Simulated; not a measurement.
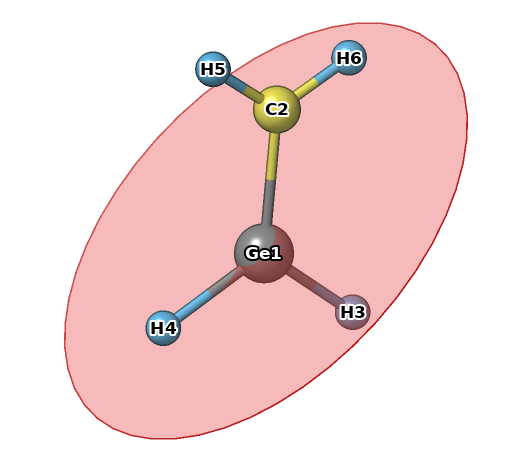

A disc through the centre of mass is drawn in. Atoms fade into the background with distance from the viewer. The computed structure is the end point of a PBE0-D4/def2-TZVP optimisation.

Question: Is the plane of the disc a mirror plane of the structure?

Answer: No. The point group is C2v, with 1 C2 axis and 2 mirror planes, and this plane isn't one of its mirror planes.

Cost: the PBE0-D4/def2-TZVP relaxation behind this (6 atoms in its input) took 2.9 s on 4 threads of Arm Neoverse V2. The host was shared with other jobs. The program was a development build.
